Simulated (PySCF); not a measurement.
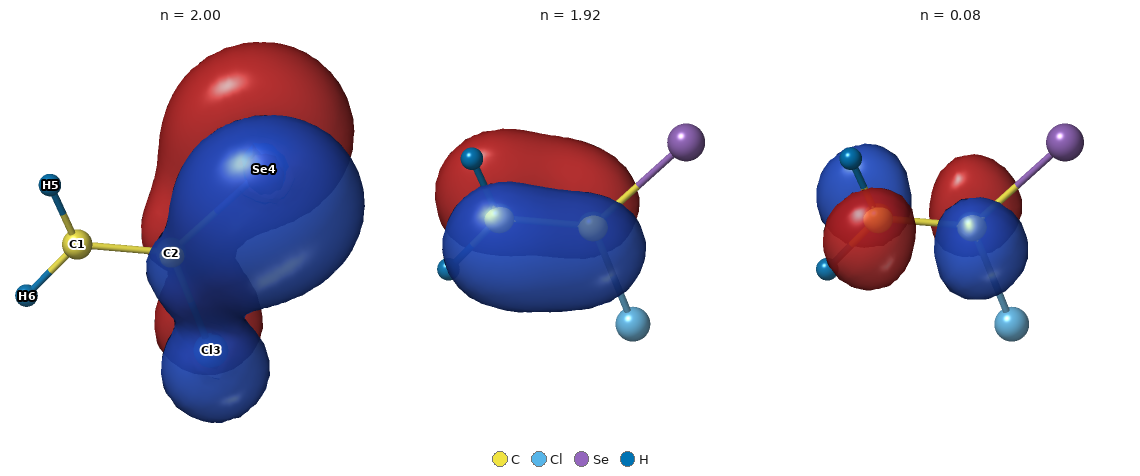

Figure 1: C$_{2}$H$_{2}$ClSe, charge −1, SMILES `C=C(Cl)[Se-]`. Natural orbitals of the π active space, CASSCF(4,3), singlet state, in order of falling occupation.

Computed with PySCF, def2-SVPD basis, geometry: GFN2-xTB. No frequency check shows the geometry to be a minimum. GFN2-xTB bond lengths at metals and heavier atoms can be off by up to 0.1 Å and shapes distorted, which carries into these values.

Question: How multiconfigurational is the state?

Answer: The leading determinant weighs 0.96; the effective number of unpaired electrons, Σ n²(2−n)², is 0.04; the most occupied of the weakly occupied orbitals holds 0.08 e, as in an ordinary closed-shell π system. The active space lowers the energy by 0.70 eV against Hartree–Fock.

Question: Where does the lowest triplet lie relative to the singlet, at this geometry and within this active space?

Answer: 3.33 eV above it by strongly contracted NEVPT2 (+3.87 eV by CASSCF); a small basis tends to put such gaps a few tenths of an eV too high. This is a vertical energy for π states alone; a state that uses lone pairs or σ orbitals may lie lower.

The PySCF run took 9.4 min on 1 thread of Arm Neoverse V2, on a shared host, peak memory 0.38 GiB.
